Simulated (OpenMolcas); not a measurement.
```
&GATEWAY
Basis set
Ti.ANO-RCC-VTZP.
Ti1 0.0 0.0 0.0 Angstrom
End of basis
Basis set
F.ANO-RCC-VDZP.
L1 1.982000 0.000000 0.000000 Angstrom
L2 0.000000 1.982000 0.000000 Angstrom
L3 0.000000 0.000000 1.982000 Angstrom
End of basis
Basis set
Mg.EMB-AIMP.Lopez-Moraza.7s4p.1s1p.ECP.KMgF3.
PseudoCharge
* 3 symmetry-unique lattice sites within 7.6 angstrom
End of basis
Basis set
K.EMB-AIMP.Lopez-Moraza.0s.0s.ECP.KMgF3.
PseudoCharge
* 16 symmetry-unique lattice sites within 7.6 angstrom
End of basis
Basis set
Mg.EMB-AIMP.Lopez-Moraza.0s.0s.ECP.KMgF3.
PseudoCharge
* 10 symmetry-unique lattice sites within 7.6 angstrom
End of basis
Basis set
F.EMB-AIMP.Lopez-Moraza.0s.0s.ECP.KMgF3.
PseudoCharge
* 39 symmetry-unique lattice sites within 7.6 angstrom
End of basis
Symmetry
XYZ
AngMom=0.0 0.0 0.0
AMFI
RICD
XField
1521 Angstrom 0
* Evjen-weighted lattice charges
&SEWARD
&RASSCF
FileOrb=start.orb
Symmetry=1
Spin=2
nActEl=1 0 0
Inactive=18 21
Ras2=5 0
CIRoot=5 5 1
SDav=5
CIMx=300
Iter=150 100
PrWF=0.3
OrbListing=Nothing
MaxOrb=0
LevShft=1.0
>>> COPY $Project.JobIph JOB001
&RASSI
NrOfJobIphs=1 5
1 2 3 4 5
IphNames
JOB001
EJob
SpinOrbit
DIPRint=1.0
SOCoupling=1000.0
Subsets=2
Property=9
'ANGMOM' 1 'ANGMOM' 2 'ANGMOM' 3 'MLTPL  1' 1 'MLTPL  1' 2 'MLTPL  1' 3
'AMFI' 1 'AMFI' 2 'AMFI' 3
SOProperty=3
'ANGMOM' 1 'ANGMOM' 2 'ANGMOM' 3
>>> COPY JOB001 $Project.JobIph
&CASPT2
Multistate=5 1 2 3 4 5
NoMult
Frozen=5 6
IPEA=0.25
Imaginary=0.1
MaxIter=60
WThr=0.0 0.3 0.05
PrWF=0.5
NoMix
```

Run as:
```bash
OMP_NUM_THREADS=1 MOLCAS_MEM=2457 MOLCAS_PROJECT=a pymolcas a.inp > a.log  # once for each step of the input, in one work folder
```

The CASPT2 energies were then put on the diagonal of the RASSI spin-orbit matrix.

The calculation used state-averaged SS-CASPT2, IPEA shift 0.25, imaginary shift 0.1 hartree, closed shells 3s 3p correlated, active space 1 electron in the shell 3d, basis ANO-RCC-VTZP on the metal and ANO-RCC-VDZP on the ligands, DKH2 scalar Hamiltonian, spin-orbit coupling by RASSI with atomic mean-field integrals (OpenMolcas). Powder susceptibility by Van Vleck's formula.

Ti³⁺ (3d) as a dopant in KMgF₃, a cluster with its 6 nearest F⁻ at 1.982 Å (octahedron) embedded in model potentials and point charges; the geometry was set, not optimised. The cluster and the levels that result:

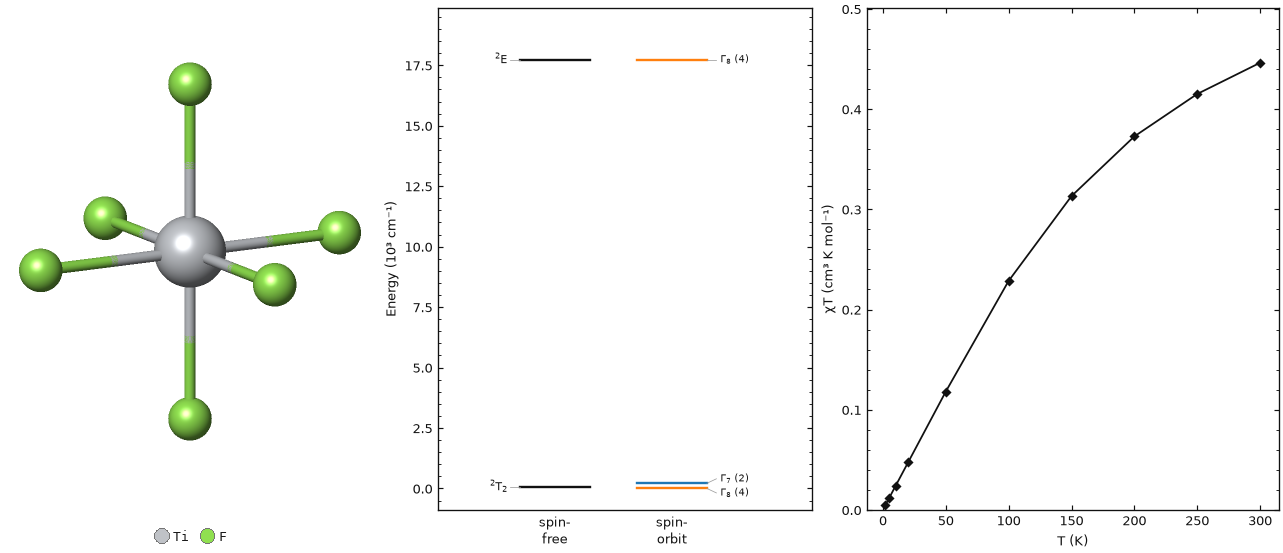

Labels give the representation in O, Td, D4 or D3 as the site allows (double group for half-integer spin) where it could be assigned and, in brackets, the degeneracy; spin-free states, where drawn, share the zero of the spin-orbit levels.

The ground level is Γ₈, 4-fold degenerate, 100 % from states of spin multiplicity 2. The next level lies at 217 cm⁻¹ (Γ₇). The lowest spin-free state is ²T₂; of the same spin there follows at 17,700 cm⁻¹ (²E) above it. A ligand-field fit to the spin-free states gives |10Dq| = 17,700 cm⁻¹. χT is close to 0 cm³ K mol⁻¹ at 2 K and 0.446 at 300 K, an effective moment of 1.89 μB.

Caveat: the geometry is set by hand, with no relaxation and no charge compensation.

The OpenMolcas run behind this (15 atoms in its input) took 25 s on one thread of Intel Xeon Platinum 8488C (Sapphire Rapids). The host was shared with other jobs.
